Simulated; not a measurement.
**CH6BFOSn: energies of removing a hydrogen, by script**

Aim: energies of removing a hydrogen, for CH6BFOSn, run from a script. SMILES: [CH3][SnH]([F])[BH]O.

All numbers are computed with the Python package of the program. Level of theory: B3LYP/def2-SVP.

## (1) The system

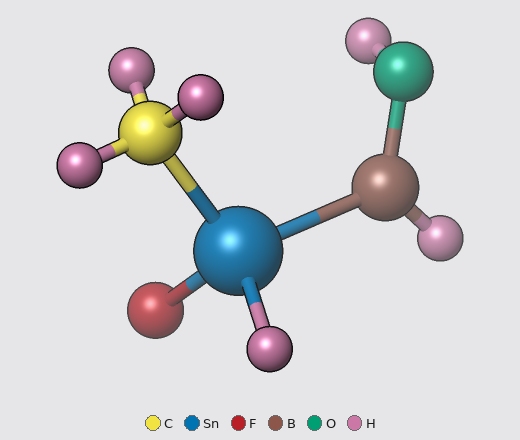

The starting structure, viewed from a chosen angle; carbon yellow, tin blue, fluorine red, boron brown, oxygen teal, hydrogen pink.

The script holds or builds the structure itself.

## (2) The script

File bde_ch6bfosn.py:

```python
import dft as az
from ase import Atoms


def energy(molecule, charge=0, unpaired=0):
    calc = molecule.calculation().basis(gaussian="def2-SVP").functional("b3lyp")
    if charge:
        calc = calc.charge(charge)
    if unpaired:
        calc = calc.spin("collinear", total=unpaired)
    return calc.run(threads=1, backend="cpu").report["free_energy_ev"]

def without(molecule, index):
    rest = az.Crystal.molecule()
    for i, site in enumerate(molecule.cartesian_sites):
        if i != index:
            rest = rest.atom(site.symbol, site.position_ang)
    return rest

atoms = Atoms(["C", "Sn", "F", "B", "O", "H", "H", "H", "H", "H", "H"], positions=[
    (-1.529, -0.1173, 0.8217),
    (0.5512, 0.1337, 0.8506),
    (1.306, -1.398, 1.7321),
    (1.3834, 0.2562, -1.2334),
    (0.3753, 0.1697, -2.3654),
    (-1.8464, -0.9818, 0.2588),
    (-1.9366, -0.1301, 1.8521),
    (-1.9852, 0.8219, 0.2915),
    (0.988, 1.6172, 1.7524),
    (2.4695, 0.3606, -1.4097),
    (0.2893, -0.7891, -2.5301),
])
molecule = az.Crystal.molecule_from_ase(atoms)

whole = energy(molecule, 0)
hydrogen = energy(az.Crystal.molecule().atom("H", (0, 0, 0)), 0, 1)
print(f"E(molecule) = {whole:.5f} eV, E(H) = {hydrogen:.5f} eV")
for index in [7, 8, 9]:
    radical = energy(without(molecule, index), 0, 1)
    print(f"H{index}: homolysis {(radical + hydrogen - whole):.3f} eV")
    anion = energy(without(molecule, index), -1)
    print(f"H{index}: loss of a proton {(anion - whole):.3f} eV")
```

## (3) What the engine is handed

The package turns the script's settings into the engine's input (first run):

```yaml
crystal:
  periodic: [false, false, false]
  atoms:
    - { symbol: C, position_ang: [-1.529, -0.1173, 0.8217] }
    - { symbol: Sn, position_ang: [0.5512, 0.1337, 0.8506] }
    - { symbol: F, position_ang: [1.306, -1.398, 1.7321] }
    - { symbol: B, position_ang: [1.3834, 0.2562, -1.2334] }
    - { symbol: O, position_ang: [0.3753, 0.1697, -2.3654] }
    - { symbol: H, position_ang: [-1.8464, -0.9818, 0.2588] }
    - { symbol: H, position_ang: [-1.9366, -0.1301, 1.8521] }
    - { symbol: H, position_ang: [-1.9852, 0.8219, 0.2915] }
    - { symbol: H, position_ang: [0.988, 1.6172, 1.7524] }
    - { symbol: H, position_ang: [2.4695, 0.3606, -1.4097] }
    - { symbol: H, position_ang: [0.2893, -0.7891, -2.5301] }
basis:
  gaussian:
    orbitals: def2-SVP
hamiltonian:
  xc: b3lyp
```

## (4) Launch

Launch:

```console
$ python bde_ch6bfosn.py
```

The program printed:

```text
E(molecule) = -12403.39921 eV, E(H) = -13.63995 eV
H7: homolysis 4.834 eV
H7: loss of a proton 17.252 eV
H8: homolysis 3.124 eV
H8: loss of a proton 15.663 eV
H9: homolysis 4.239 eV
H9: loss of a proton 17.811 eV
```

Run time: 49 s. Hardware: 1 thread of Arm Neoverse V1, shared host; peak memory 0.4 GiB.

## (5) Inputs of later runs

The engine's inputs for some of the other runs:

Run 3, against run 1:

```diff
@@ -11 +10,0 @@
-    - { symbol: H, position_ang: [-1.9852, 0.8219, 0.2915] }
@@ -19,0 +19,3 @@
+magnetization:
+  spin_polarized: true
+  initial_magnetization: 1.0
```

Run 4, against run 1:

```diff
@@ -11 +10,0 @@
-    - { symbol: H, position_ang: [-1.9852, 0.8219, 0.2915] }
@@ -19,0 +19 @@
+total_charge: -1.0
```

Run 6, against run 1:

```diff
@@ -12 +11,0 @@
-    - { symbol: H, position_ang: [0.988, 1.6172, 1.7524] }
@@ -19,0 +19 @@
+total_charge: -1.0
```

## (6) What the script built

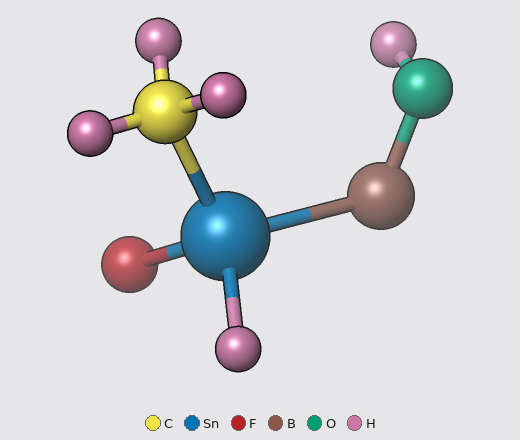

The system of run 8 as the script built it (10 atoms; carbon yellow, tin blue, fluorine red, boron brown, oxygen teal, hydrogen pink).

## (7) What each run gave

The 8 runs, in the order started:

| run | system | unpaired or total moment | energy (eV) | <S²> | SCF cycles | CPU time (s) |
| --- | --- | --- | --- | --- | --- | --- |
| 1 | CH6BFOSn | not set | -12403.3992 | 0.00 | 18 | 3.9 |
| 2 | H | 1 | -13.6399 | 0.75 | 6 | 0.06 |
| 3 | CH5BFOSn | 1 | -12384.9256 | 0.75 | 23 | 8.6 |
| 4 | CH5BFOSn, charge -1 | not set | -12386.1474 | 0.00 | 20 | 4.5 |
| 5 | CH5BFOSn | 1 | -12386.6356 | 0.76 | 24 | 8.8 |
| 6 | CH5BFOSn, charge -1 | not set | -12387.7361 | 0.00 | 20 | 4.7 |
| 7 | CH5BFOSn | 1 | -12385.5205 | 0.75 | 36 | 12 |
| 8 | CH5BFOSn, charge -1 | not set | -12385.5885 | 0.00 | 31 | 5.7 |

Totals carry meaning only in balanced differences at one level of theory.

## (8) Summary of results

```
                                              quantity                          value
weakest bond to hydrogen among those tried (homolysis)  H8 (counted from 0), 3.124 eV
            easiest loss of a proton among those tried                  H8, 15.663 eV
                                         runs compared                              8
```

Atoms are numbered as in the script, from 0. The fragments aren't relaxed and zero-point energy is left out, so these aren't bond dissociation enthalpies. Losing a bare proton in the gas phase costs far more than homolysis, as charges must be parted. All 8 runs converged, in 6 to 36 cycles. Notes:
- The geometry is a force-field or estimated start, not a minimum of this method, and the basis set is short of its limit. All parts are taken at fixed geometry, without zero-point energy.
- def2 sets replace the cores of elements past krypton by effective core potentials.
- b3lyp holds the VWN-RPA fit, as in Gaussian; the form of ORCA and Turbomole is b3lyp5.
- The spin-orbit lowering of heavy atoms is left out.
- Anions want diffuse functions, which this basis lacks.
